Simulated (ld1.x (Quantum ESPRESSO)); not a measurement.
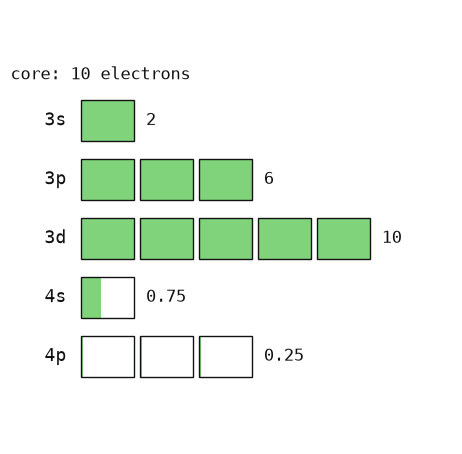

The valence shells of the reference configuration: a box for each of the 2l + 1 orbitals, shaded by the share of the shell that is filled, with the electron count at the right.

## Cu: pseudopotential generation (part 1 of 2)

Copper (Cu, Z = 29), core [Ne], reference valence 3s2 3p6 3d10 4s0.75 4p0.25, valence charge 19. Computed at this level: ultrasoft potential, LDA (PZ), scalar-relativistic, made with ld1.x (Quantum ESPRESSO) 7.5.

### Input
```
 &input
   title='Cu', zed=29., rel=1, dft='PZ', iswitch=3,
   config='[Ar] 3d10 4s0.75 4p0.25',
   nld=3, rlderiv=1.40, eminld=-10.0, emaxld=5.0, deld=0.04
 /
 &inputp
   pseudotype=3, tm=.true., lloc=-1, rcloc=1.30,
   nlcc=.true., rcore=0.75,
   which_augfun='PSQ', rmatch_augfun=0.90,
   file_pseudopw='Cu.UPF', file_wfcaegen='ae.wfc', file_wfcncgen='nc.wfc', file_beta='beta', file_chi='chi', file_wfcusgen='us.wfc'
 /
6
3S  1  0   2.00   0.00  1.00  1.25  0.0
4S  2  0   0.75   0.00  1.00  1.25  0.0
3P  2  1   6.00   0.00  1.05  1.30  0.0
4P  3  1   0.25   0.00  1.05  1.30  0.0
3D  3  2  10.00   0.00  0.90  1.25  0.0
3D  3  2   0.00   0.55  0.90  1.25  0.0
 &test
   configts(1)='3s2 3p6 3d10 4s0.75 4p0.25'
 /
```

### Input of the test run
```
 &input
   title='Cu', zed=29., rel=1, dft='PZ', iswitch=2,
   config='[Ar] 3d10 4s0.75 4p0.25'
 /
 &test
   file_pseudo='Cu.UPF', nconf=10,
   configts(1)='3s2 3p6 3d10 4s0.75 4p0.25',
   configts(2)='3s2 3p6 3d10 4s1 4p0',
   configts(3)='3s2 3p6 3d10 4s0 4p0',
   configts(4)='3s2 3p6 3d9 4s0 4p0',
   configts(5)='3s1 3p6 3d10 4s1 4p0',
   configts(6)='3s2 3p5 3d10 4s1 4p0',
   configts(7)='3s2 3p6 3d9 4s1 4p1',
   configts(8)='3s2 3p6 3d7 4s0 4p0',
   configts(9)='3s2 3p6 3d10 4s0.75 4p0.25', lsdts(9)=1,
   configts(10)='3s2 3p6 3d10 4s1 4p0', lsdts(10)=1
 /
```

Hardware: 1 CPU thread, shared host.

Launched with:
```bash
ld1.x < Cu.in > Cu.out
```

### Log
```
     Program LD1 v.7.5
     --------------------------- All-electron run ----------------------------

     Cu
     scalar relativistic calculation

     atomic number is 29.00
     dft =PZ   lsd =0 sic =0 latt =0  beta=0.20 tr2=1.0E-14
     Exchange-correlation= PZ
                           (   1   1   0   0   0   0   0)
     mesh =1199 r(mesh) = 100.25372 a.u. xmin = -7.00 dx = 0.01250
     1 Ry =  13.60569312 eV, c = 137.03599908

     n l     nl                  e(Ry)          e(Ha)          e(eV)
     1 0     1S 1( 2.00)      -649.2843      -324.6421     -8833.9627
     2 0     2S 1( 2.00)       -77.9784       -38.9892     -1060.9503
     2 1     2P 1( 6.00)       -67.3973       -33.6987      -916.9875
     3 0     3S 1( 2.00)        -8.4328        -4.2164      -114.7338
     3 1     3P 1( 6.00)        -5.3374        -2.6687       -72.6190
     3 2     3D 1(10.00)        -0.4340        -0.2170        -5.9049
     4 0     4S 1( 0.75)        -0.3886        -0.1943        -5.2865
     4 1     4P 1( 0.25)        -0.0836        -0.0418        -1.1369

     final scf error:  9.1E-15 reached in  33 iterations

     Etot =   -3304.442727 Ry,   -1652.221363 Ha,  -44959.233684 eV

     Ekin =    3352.215965 Ry,    1676.107982 Ha,   45609.221698 eV
     Encl =   -7960.954323 Ry,   -3980.477161 Ha, -108314.301484 eV
     Eh   =    1434.055462 Ry,     717.027731 Ha,   19511.318541 eV
     Exc  =    -129.759831 Ry,     -64.879915 Ha,   -1765.472439 eV

     normalization and overlap integrals

     s(1S/1S) =  1.000000  <r> =   0.0522  <r2> =    0.0037  r(max) =   0.0341
     s(2S/2S) =  1.000000  <r> =   0.2357  <r2> =    0.0655  r(max) =   0.1960
     s(2P/2P) =  1.000000  <r> =   0.2066  <r2> =    0.0524  r(max) =   0.1585
     s(3S/3S) =  1.000000  <r> =   0.7134  <r2> =    0.5891  r(max) =   0.6112
     s(3P/3P) =  1.000000  <r> =   0.7504  <r2> =    0.6673  r(max) =   0.6189
     s(3D/3D) =  1.000000  <r> =   1.0424  <r2> =    1.5496  r(max) =   0.5961
     s(4S/4S) =  1.000000  <r> =   2.8673  <r2> =    9.7019  r(max) =   2.2428
     s(4P/4P) =  1.000000  <r> =   4.8423  <r2> =   29.0245  r(max) =   3.4305

     ------------------------ End of All-electron run ------------------------

     --------------------- Generating US pseudopotential ---------------------

      Generating local potential from pseudized AE potential:
      Matching radius rcloc =   1.3000

      Local pseudo, rcloc= 1.294 Estimated cut-off energy=    14.87 Ry

      Computing core charge for nlcc:

       r > 0.76 : true rho core
       r < 0.76 : rho core = a sin(br)/r    a=   0.16  b=   3.84

      Integrated core pseudo-charge :   0.04
      Wfc-us  3S rcutus= 1.262  Estimated cut-off energy=    34.42 Ry
      Wfc-us  4S rcutus= 1.262  Estimated cut-off energy=    70.77 Ry
      Wfc-us  3P rcutus= 1.294  Estimated cut-off energy=    50.54 Ry
      Wfc-us  4P rcutus= 1.294  Estimated cut-off energy=    94.94 Ry
      Wfc-us  3D rcutus= 1.262  Estimated cut-off energy=    72.40 Ry
      Wfc-us  3D rcutus= 1.262  Estimated cut-off energy=    81.94 Ry

     Q pseudized with Bessel functions
     Expected ecutrho=     493.4613 due to l1=  2   l2=  2

     ------------------- End of pseudopotential generation -------------------

     --------------------------- All-electron run ----------------------------

     Cu
     scalar relativistic calculation

     atomic number is 29.00
     dft =PZ   lsd =0 sic =0 latt =0  beta=0.20 tr2=1.0E-14
     Exchange-correlation= PZ
                           (   1   1   0   0   0   0   0)
     mesh =1199 r(mesh) = 100.25372 a.u. xmin = -7.00 dx = 0.01250
     1 Ry =  13.60569312 eV, c = 137.03599908

     n l     nl                  e(Ry)          e(Ha)          e(eV)
     1 0     1S 1( 2.00)      -649.2843      -324.6421     -8833.9627
     2 0     2S 1( 2.00)       -77.9784       -38.9892     -1060.9503
     2 1     2P 1( 6.00)       -67.3973       -33.6987      -916.9875
     3 0     3S 1( 2.00)        -8.4328        -4.2164      -114.7338
     3 1     3P 1( 6.00)        -5.3374        -2.6687       -72.6190
     3 2     3D 1(10.00)        -0.4340        -0.2170        -5.9049
     4 0     4S 1( 0.75)        -0.3886        -0.1943        -5.2865
     4 1     4P 1( 0.25)        -0.0836        -0.0418        -1.1369

     final scf error:  9.1E-15 reached in  33 iterations

     Etot =   -3304.442727 Ry,   -1652.221363 Ha,  -44959.233684 eV

     Ekin =    3352.215965 Ry,    1676.107982 Ha,   45609.221698 eV
     Encl =   -7960.954323 Ry,   -3980.477161 Ha, -108314.301484 eV
     Eh   =    1434.055462 Ry,     717.027731 Ha,   19511.318541 eV
     Exc  =    -129.759831 Ry,     -64.879915 Ha,   -1765.472439 eV

     normalization and overlap integrals

     s(1S/1S) =  1.000000  <r> =   0.0522  <r2> =    0.0037  r(max) =   0.0341
     s(2S/2S) =  1.000000  <r> =   0.2357  <r2> =    0.0655  r(max) =   0.1960
     s(2P/2P) =  1.000000  <r> =   0.2066  <r2> =    0.0524  r(max) =   0.1585
     s(3S/3S) =  1.000000  <r> =   0.7134  <r2> =    0.5891  r(max) =   0.6112
     s(3P/3P) =  1.000000  <r> =   0.7504  <r2> =    0.6673  r(max) =   0.6189
     s(3D/3D) =  1.000000  <r> =   1.0424  <r2> =    1.5496  r(max) =   0.5961
     s(4S/4S) =  1.000000  <r> =   2.8673  <r2> =    9.7019  r(max) =   2.2428
     s(4P/4P) =  1.000000  <r> =   4.8423  <r2> =   29.0245  r(max) =   3.4305

     ------------------------ End of All-electron run ------------------------

     Computing logarithmic derivative in   1.40351
     Computing logarithmic derivative in   1.40351
     Computing the partial wave expansion
     R is outside the sphere for l=    0 j= 0.00
     R is outside the sphere for l=    0 j= 0.00
     R is outside the sphere for l=    1 j= 0.00
     R is outside the sphere for l=    1 j= 0.00
     R is outside the sphere for l=    2 j= 0.00
     R is outside the sphere for l=    2 j= 0.00

     ---------------------- Testing the pseudopotential ----------------------

     Cu
     scalar relativistic calculation

     atomic number is 29.00   valence charge is 19.00
     dft =PZ   lsd =0 sic =0 latt =0  beta=0.20 tr2=1.0E-14
     mesh =1199 r(mesh) = 100.25372 xmin = -7.00 dx = 0.01250

     n l     nl             e AE (Ry)        e PS (Ry)    De AE-PS (Ry)
     1 0     3S   1( 2.00)       -8.43278       -8.43280        0.00002
     2 1     3P   1( 6.00)       -5.33740       -5.33742        0.00002
     3 2     3D   1(10.00)       -0.43400       -0.43403        0.00002
     2 0     4S   1( 0.75)       -0.38855       -0.38849       -0.00006
     3 1     4P   1( 0.25)       -0.08356       -0.08357        0.00000

     eps = 1.4E-15  iter =  9

     Etot =   -3304.442727 Ry,   -1652.221363 Ha,  -44959.233684 eV
     Etotps =  -394.821479 Ry,    -197.410739 Ha,   -5371.819882 eV

     Ekin =      97.378475 Ry,      48.689237 Ha,    1324.901644 eV
     Encl =    -829.036541 Ry,    -414.518270 Ha,  -11279.616762 eV
     Ehrt =     352.879360 Ry,     176.439680 Ha,    4801.168284 eV
     Ecxc =     -36.996783 Ry,     -18.498392 Ha,    -503.366880 eV
     (Ecc =      -0.017444 Ry,      -0.008722 Ha,      -0.237339 eV)
     Epseu=      20.954010 Ry,      10.477005 Ha,     285.093833 eV

     ---------------------- End of pseudopotential test ----------------------
```

### Output of the test run (extracts)
```
     ---------------------- Testing the pseudopotential ----------------------

     Cu
     scalar relativistic calculation

     atomic number is 29.00   valence charge is 19.00
     dft =PZ   lsd =0 sic =0 latt =0  beta=0.20 tr2=1.0E-14
     mesh =1199 r(mesh) = 100.25372 xmin = -7.00 dx = 0.01250

     n l     nl             e AE (Ry)        e PS (Ry)    De AE-PS (Ry)
     1 0     3S   1( 2.00)       -8.43278       -8.43280        0.00002
     2 1     3P   1( 6.00)       -5.33740       -5.33742        0.00002
     3 2     3D   1(10.00)       -0.43400       -0.43403        0.00002
     2 0     4S   1( 0.75)       -0.38855       -0.38849       -0.00006
     3 1     4P   1( 0.25)       -0.08356       -0.08357        0.00000

     eps = 1.4E-15  iter =  9

     Etot =   -3304.442727 Ry,   -1652.221363 Ha,  -44959.233684 eV
     Etotps =  -394.821479 Ry,    -197.410739 Ha,   -5371.819882 eV

     Ekin =      97.378475 Ry,      48.689237 Ha,    1324.901644 eV
     Encl =    -829.036541 Ry,    -414.518270 Ha,  -11279.616762 eV
     Ehrt =     352.879360 Ry,     176.439680 Ha,    4801.168284 eV
     Ecxc =     -36.996783 Ry,     -18.498392 Ha,    -503.366880 eV
     (Ecc =      -0.017444 Ry,      -0.008722 Ha,      -0.237339 eV)
     Epseu=      20.954010 Ry,      10.477005 Ha,     285.093833 eV

     ---------------------- End of pseudopotential test ----------------------

     ---------------------- Testing the pseudopotential ----------------------

     Cu
     scalar relativistic calculation

     atomic number is 29.00   valence charge is 19.00
     dft =PZ   lsd =0 sic =0 latt =0  beta=0.20 tr2=1.0E-14
     mesh =1199 r(mesh) = 100.25372 xmin = -7.00 dx = 0.01250

     n l     nl             e AE (Ry)        e PS (Ry)    De AE-PS (Ry)
     1 0     3S   1( 2.00)       -8.38991       -8.39258        0.00267
     2 1     3P   1( 6.00)       -5.29424       -5.29689        0.00265
     3 2     3D   1(10.00)       -0.39133       -0.39334        0.00201
     2 0     4S   1( 1.00)       -0.35756       -0.35470       -0.00286
     3 1     4P   1( 0.00)       -0.05769       -0.05856        0.00087

     eps = 5.1E-15  iter = 17

     Etot =   -3304.518170 Ry,   -1652.259085 Ha,  -44960.260135 eV
     Etotps =  -394.896421 Ry,    -197.448210 Ha,   -5372.839518 eV
     dEtot_ae =      -0.075443 Ry
     dEtot_ps =      -0.074942 Ry,   Delta E=      -0.000501 Ry

     Ekin =      97.256456 Ry,      48.628228 Ha,    1323.241497 eV
     Encl =    -829.802921 Ry,    -414.901460 Ha,  -11290.043892 eV
     Ehrt =     353.650356 Ry,     176.825178 Ha,    4811.658211 eV
     Ecxc =     -37.024250 Ry,     -18.512125 Ha,    -503.740586 eV
     (Ecc =      -0.017444 Ry,      -0.008722 Ha,      -0.237339 eV)
     Epseu=      21.023938 Ry,      10.511969 Ha,     286.045251 eV

     ---------------------- End of pseudopotential test ----------------------

     ---------------------- Testing the pseudopotential ----------------------

     Cu
     scalar relativistic calculation

     atomic number is 29.00   valence charge is 19.00
     dft =PZ   lsd =0 sic =0 latt =0  beta=0.20 tr2=1.0E-14
     mesh =1199 r(mesh) = 100.25372 xmin = -7.00 dx = 0.01250

     n l     nl             e AE (Ry)        e PS (Ry)    De AE-PS (Ry)
     1 0     3S   1( 2.00)       -9.02829       -9.00805       -0.02025  !
     2 1     3P   1( 6.00)       -5.93481       -5.91637       -0.01845  !
     3 2     3D   1(10.00)       -1.02947       -1.02618       -0.00330
     2 0     4S   1( 0.00)       -0.89362       -0.89362        0.00000
     3 1     4P   1( 0.00)       -0.48749       -0.48827        0.00078

     eps = 3.4E-16  iter = 12

     Etot =   -3303.898252 Ry,   -1651.949126 Ha,  -44951.825730 eV
     Etotps =  -394.223333 Ry,    -197.111667 Ha,   -5363.681692 eV
     dEtot_ae =       0.544475 Ry
     dEtot_ps =       0.598146 Ry,   Delta E=      -0.053671 Ry

     Ekin =      97.031462 Ry,      48.515731 Ha,    1320.180301 eV
     Encl =    -817.590744 Ry,    -408.795372 Ha,  -11123.888768 eV
     Ehrt =     342.008550 Ry,     171.004275 Ha,    4653.263374 eV
     Ecxc =     -36.847621 Ry,     -18.423810 Ha,    -501.337418 eV
     (Ecc =      -0.017444 Ry,      -0.008722 Ha,      -0.237339 eV)
     Epseu=      21.175020 Ry,      10.587510 Ha,     288.100818 eV

     ---------------------- End of pseudopotential test ----------------------

     ---------------------- Testing the pseudopotential ----------------------

     Cu
     scalar relativistic calculation

     atomic number is 29.00   valence charge is 19.00
     dft =PZ   lsd =0 sic =0 latt =0  beta=0.20 tr2=1.0E-14
     mesh =1199 r(mesh) = 100.25372 xmin = -7.00 dx = 0.01250

     n l     nl             e AE (Ry)        e PS (Ry)    De AE-PS (Ry)
     1 0     3S   1( 2.00)      -10.27453      -10.25999       -0.01454  !
     2 1     3P   1( 6.00)       -7.17126       -7.15886       -0.01240  !
     3 2     3D   1( 9.00)       -2.20362       -2.20545        0.00183
     2 0     4S   1( 0.00)       -1.65738       -1.65738        0.00000
     3 1     4P   1( 0.00)       -1.13097       -1.13432        0.00336

     eps = 9.3E-15  iter = 11

     Etot =   -3302.304289 Ry,   -1651.152145 Ha,  -44930.138757 eV
     Etotps =  -392.630275 Ry,    -196.315138 Ha,   -5342.007033 eV
     dEtot_ae =       2.138438 Ry
     dEtot_ps =       2.191204 Ry,   Delta E=      -0.052766 Ry

     Ekin =      95.309483 Ry,      47.654741 Ha,    1296.751574 eV
     Encl =    -793.406677 Ry,    -396.703339 Ha,  -10794.847770 eV
     Ehrt =     320.534433 Ry,     160.267217 Ha,    4361.093135 eV
     Ecxc =     -35.774007 Ry,     -17.887003 Ha,    -486.730156 eV
     (Ecc =      -0.017444 Ry,      -0.008722 Ha,      -0.237339 eV)
     Epseu=      20.706493 Ry,      10.353246 Ha,     281.726183 eV

     ---------------------- End of pseudopotential test ----------------------

     ---------------------- Testing the pseudopotential ----------------------

     Cu
     scalar relativistic calculation

     atomic number is 29.00   valence charge is 19.00
     dft =PZ   lsd =0 sic =0 latt =0  beta=0.20 tr2=1.0E-14
     mesh =1199 r(mesh) = 100.25372 xmin = -7.00 dx = 0.01250

     n l     nl             e AE (Ry)        e PS (Ry)    De AE-PS (Ry)
     1 0     3S   1( 1.00)       -9.56788       -9.57364        0.00576  !
     2 1     3P   1( 6.00)       -6.46102       -6.46541        0.00438
     3 2     3D   1(10.00)       -1.48135       -1.48915        0.00780  !
     2 0     4S   1( 1.00)       -1.03068       -1.01512       -0.01556  !
     3 1     4P   1( 0.00)       -0.58330       -0.58615        0.00285

     eps = 8.7E-15  iter = 27

     Etot =   -3295.571326 Ry,   -1647.785663 Ha,  -44838.532131 eV
     Etotps =  -385.943496 Ry,    -192.971748 Ha,   -5251.028773 eV
     dEtot_ae =       8.871401 Ry
     dEtot_ps =       8.877983 Ry,   Delta E=      -0.006582 Ry

     Ekin =      97.619814 Ry,      48.809907 Ha,    1328.185233 eV
     Encl =    -806.850358 Ry,    -403.425179 Ha,  -10977.758365 eV
     Ehrt =     332.928944 Ry,     166.464472 Ha,    4529.729045 eV
     Ecxc =     -35.907165 Ry,     -17.953582 Ha,    -488.541866 eV
     (Ecc =      -0.017444 Ry,      -0.008722 Ha,      -0.237339 eV)
     Epseu=      26.265268 Ry,      13.132634 Ha,     357.357181 eV

     ---------------------- End of pseudopotential test ----------------------

     ---------------------- Testing the pseudopotential ----------------------

     Cu
     scalar relativistic calculation

     atomic number is 29.00   valence charge is 19.00
     dft =PZ   lsd =0 sic =0 latt =0  beta=0.20 tr2=1.0E-14
     mesh =1199 r(mesh) = 100.25372 xmin = -7.00 dx = 0.01250

     n l     nl             e AE (Ry)        e PS (Ry)    De AE-PS (Ry)
     1 0     3S   1( 2.00)       -9.55427       -9.55846        0.00419
     2 1     3P   1( 5.00)       -6.44892       -6.45121        0.00229
     3 2     3D   1(10.00)       -1.47051       -1.47806        0.00755  !
     2 0     4S   1( 1.00)       -1.03140       -1.01606       -0.01533  !
     3 1     4P   1( 0.00)       -0.58398       -0.58670        0.00273

     eps = 4.0E-15  iter = 27

     Etot =   -3298.677588 Ry,   -1649.338794 Ha,  -44880.794978 eV
     Etotps =  -389.051239 Ry,    -194.525619 Ha,   -5293.311763 eV
     dEtot_ae =       5.765139 Ry
     dEtot_ps =       5.770240 Ry,   Delta E=      -0.005102 Ry

     Ekin =      97.022814 Ry,      48.511407 Ha,    1320.062633 eV
     Encl =    -807.186200 Ry,    -403.593100 Ha,  -10982.327725 eV
     Ehrt =     333.150007 Ry,     166.575003 Ha,    4532.736759 eV
     Ecxc =     -35.938600 Ry,     -17.969300 Ha,    -488.969557 eV
     (Ecc =      -0.017444 Ry,      -0.008722 Ha,      -0.237339 eV)
     Epseu=      23.900739 Ry,      11.950370 Ha,     325.186127 eV

     ---------------------- End of pseudopotential test ----------------------

     ---------------------- Testing the pseudopotential ----------------------

     Cu
     scalar relativistic calculation

     atomic number is 29.00   valence charge is 19.00
     dft =PZ   lsd =0 sic =0 latt =0  beta=0.20 tr2=1.0E-14
     mesh =1199 r(mesh) = 100.25372 xmin = -7.00 dx = 0.01250

     n l     nl             e AE (Ry)        e PS (Ry)    De AE-PS (Ry)
     1 0     3S   1( 2.00)       -8.92991       -8.93566        0.00575  !
     2 1     3P   1( 6.00)       -5.82548       -5.83121        0.00572  !
     3 2     3D   1( 9.00)       -0.86955       -0.87242        0.00287
     2 0     4S   1( 1.00)       -0.54219       -0.53352       -0.00868  !
     3 1     4P   1( 1.00)       -0.16621       -0.16731        0.00110

     eps = 7.2E-15  iter = 24

     Etot =   -3304.008496 Ry,   -1652.004248 Ha,  -44953.325676 eV
     Etotps =  -394.385085 Ry,    -197.192543 Ha,   -5365.882440 eV
     dEtot_ae =       0.434231 Ry
     dEtot_ps =       0.436394 Ry,   Delta E=      -0.002163 Ry

     Ekin =      97.594010 Ry,      48.797005 Ha,    1327.834144 eV
     Encl =    -819.129468 Ry,    -409.564734 Ha,  -11144.824163 eV
     Ehrt =     344.376273 Ry,     172.188136 Ha,    4685.477889 eV
     Ecxc =     -36.374329 Ry,     -18.187165 Ha,    -494.897962 eV
     (Ecc =      -0.017444 Ry,      -0.008722 Ha,      -0.237339 eV)
     Epseu=      19.148429 Ry,       9.574215 Ha,     260.527652 eV

     ---------------------- End of pseudopotential test ----------------------

     ---------------------- Testing the pseudopotential ----------------------

     Cu
     scalar relativistic calculation

     atomic number is 29.00   valence charge is 19.00
     dft =PZ   lsd =0 sic =0 latt =0  beta=0.20 tr2=1.0E-14
     mesh =1199 r(mesh) = 100.25372 xmin = -7.00 dx = 0.01250

     n l     nl             e AE (Ry)        e PS (Ry)    De AE-PS (Ry)
     1 0     3S   1( 2.00)      -13.46616      -13.46655        0.00038
     2 1     3P   1( 6.00)      -10.32851      -10.33423        0.00572  !
     3 2     3D   1( 7.00)       -5.23669       -5.25297        0.01629  !
     2 0     4S   1( 0.00)       -3.53710       -3.53710        0.00000
     3 1     4P   1( 0.00)       -2.80922       -2.83244        0.02322  !

     eps = 4.3E-15  iter = 11

     Etot =   -3294.998900 Ry,   -1647.499450 Ha,  -44830.743872 eV
     Etotps =  -385.306082 Ry,    -192.653041 Ha,   -5242.356306 eV
     dEtot_ae =       9.443827 Ry
     dEtot_ps =       9.515397 Ry,   Delta E=      -0.071570 Ry

     Ekin =      91.724630 Ry,      45.862315 Ha,    1247.977166 eV
     Encl =    -730.662857 Ry,    -365.331428 Ha,   -9941.174602 eV
     Ehrt =     269.859515 Ry,     134.929758 Ha,    3671.625754 eV
     Ecxc =     -32.712918 Ry,     -16.356459 Ha,    -445.081927 eV
     (Ecc =      -0.017444 Ry,      -0.008722 Ha,      -0.237339 eV)
     Epseu=      16.485548 Ry,       8.242774 Ha,     224.297304 eV
```

(Continued in part 2.) Outcome of the run: generated, but the overlap operator is not positive, so unusable.

Timing: the run behind this needed 2.8 s (wall time) on one thread (processor not recorded).
